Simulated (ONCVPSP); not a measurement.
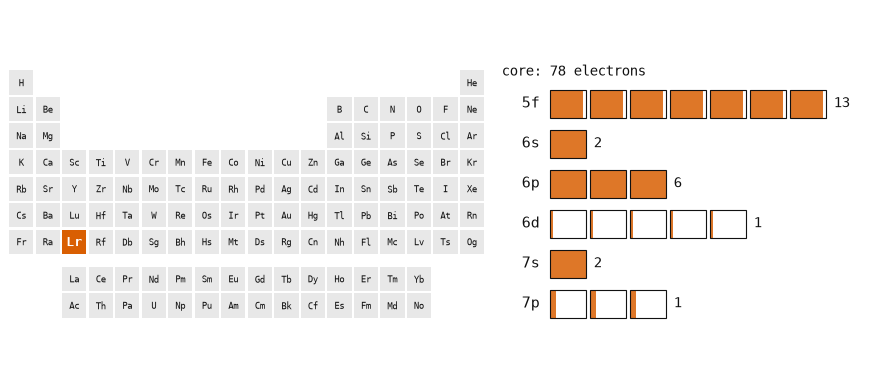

**Figure 1.** Left, the place of lawrencium in the periodic table; right, the valence shells of the reference configuration: a box for each of the 2l + 1 orbitals, shaded by the share of the shell that is filled, with the electron count at the right.

## Lr: pseudopotential generation

System: lawrencium (Lr, Z = 103), core [Xe] 4f14 5d10, reference valence 5f13 6s2 6p6 6d1 7s2 7p1, valence charge 25.
Method: ONCV potential, PBE, scalar-relativistic, made with ONCVPSP 4.0.1.

**Outcome**

- outcome: ended with an error
- hardware: 1 CPU thread, shared host

**What went wrong**

The generator stopped with the message “ERROR pspot: first pseudo wave function has node, program will stop”. In words: the optimised pseudo-wave of the first projector has a node, so the radial equation cannot be inverted for a potential. It was at work on the s channel when it stopped.

**Input file**
```
# ATOM AND REFERENCE CONFIGURATION
# atsym  z   nc   nv     iexc    psfile
  Lr 103.00   13    6        4      upf
#
#   n    l    f
    1    0    2.00
    2    0    2.00
    2    1    6.00
    3    0    2.00
    3    1    6.00
    3    2   10.00
    4    0    2.00
    4    1    6.00
    4    2   10.00
    4    3   14.00
    5    0    2.00
    5    1    6.00
    5    2   10.00
    5    3   13.00
    6    0    2.00
    6    1    6.00
    6    2    1.00
    7    0    2.00
    7    1    1.00
#
# PSEUDOPOTENTIAL AND OPTIMIZATION
# lmax
    3
#
#   l,   rc,      ep,       ncon, nbas, qcut
    0    1.50    0.00    3    7    9.20
    1    2.05    0.00    3    6    5.70
    2    2.25    0.00    5    9    4.00
    3    1.25    0.00    4    9   14.10
#
# LOCAL POTENTIAL
# lloc, lpopt,  rc(5),   dvloc0
    3    5    1.25    0.00
#
# VANDERBILT-KLEINMAN-BYLANDER PROJECTORs
# l, nproj, debl
    0    2    0.40
    1    2    0.90
    2    2    2.20
    3    0    1.30
#
# MODEL CORE CHARGE
# icmod, fcfact, rcfact
    0    0.00    0.00
#
# LOG DERIVATIVE ANALYSIS
# epsh1, epsh2, depsh
   -4.00    5.00    0.02
#
# OUTPUT GRID
# rlmax, drl
    6.00    0.01
#
# TEST CONFIGURATIONS
# ncnf
    4
# nvcnf
#   n    l    f
    6
    5    3   14.00
    6    0    2.00
    6    1    6.00
    6    2    0.00
    7    0    2.00
    7    1    1.00
#
    6
    5    3   14.00
    6    0    2.00
    6    1    6.00
    6    2    0.00
    7    0    2.00
    7    1    0.00
#
    6
    5    3   14.00
    6    0    2.00
    6    1    6.00
    6    2    0.00
    7    0    1.00
    7    1    0.00
#
    6
    5    3   14.00
    6    0    2.00
    6    1    6.00
    6    2    1.00
    7    0    1.00
    7    1    0.00
#
```

Launched with:
```bash
oncvpsp.x < Lr.dat > Lr.out
```

**Log (extracts)**
```
ONCVPSP  (Optimized Norm-Conservinng Vanderbilt PSeudopotential)
scalar-relativistic version 4.0.1

#   n    l    f        energy (Ha)
    1    0    2.00    -5.6726176E+03
    2    0    2.00    -1.1101636E+03
    2    1    6.00    -8.7595036E+02
    3    0    2.00    -2.9020150E+02
    3    1    6.00    -2.2690198E+02
    3    2   10.00    -1.8213515E+02
    4    0    2.00    -7.8842226E+01
    4    1    6.00    -5.8312872E+01
    4    2   10.00    -4.1248590E+01
    4    3   14.00    -2.4330775E+01
    5    0    2.00    -1.8705633E+01
    5    1    6.00    -1.2070477E+01
    5    2   10.00    -6.1331359E+00
    5    3   13.00    -7.1940386E-01
    6    0    2.00    -2.8698832E+00
    6    1    6.00    -1.3073156E+00
    6    2    1.00    -1.5280708E-01
    7    0    2.00    -2.6591953E-01
    7    1    1.00    -7.4735100E-02

Reference configufation results
  iterations    31
  all-electron total energy (Ha)   -3.75487154D+04

Begin loop to  construct optimized pseudo wave functions
and semi-local pseudopoentials for all angular momenta

Calculating optimized projector #   1

 for l=   0

    Fraction of norm inside rc  0.836550
    Optimizing pswf for qcut=   9.20 a_B^-1,  ecut=  42.29 Ha
    Residual kinetic energy error=  3.69D-07 Ha
 ERROR pspot:  first pseudo wave function has node,          program will stop
 ERROR pspot: try changing psp parameters for this l
```

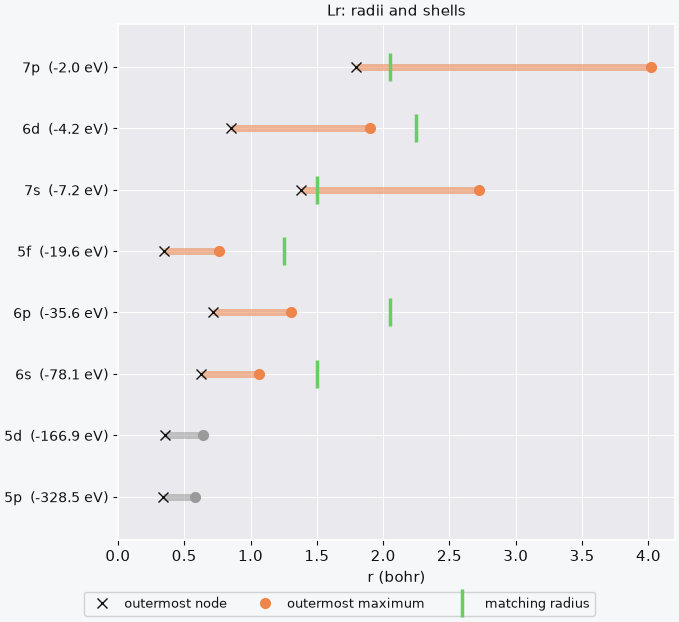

**Figure 2.** Outer shells of the all-electron reference atom: each bar runs from the outermost node (or the nucleus) to the outermost maximum of u(r); the tick is the radius chosen for the pseudo-wave. Shells without a tick have no pseudo-wave of their own. Levels, nodes and maxima are from ld1.x, scalar-relativistic.

- Radii against the shells: 6s: 1.50 bohr, outside the maximum; 6p: 2.05 bohr, outside the maximum; 5f: 1.25 bohr, outside the maximum; 7s: 1.50 bohr, between node and maximum; 6d: 2.25 bohr, outside the maximum; 7p: 2.05 bohr, between node and maximum.

Run time: the ONCVPSP run behind this lasted 0.27 s of wall time on one thread (processor not recorded).
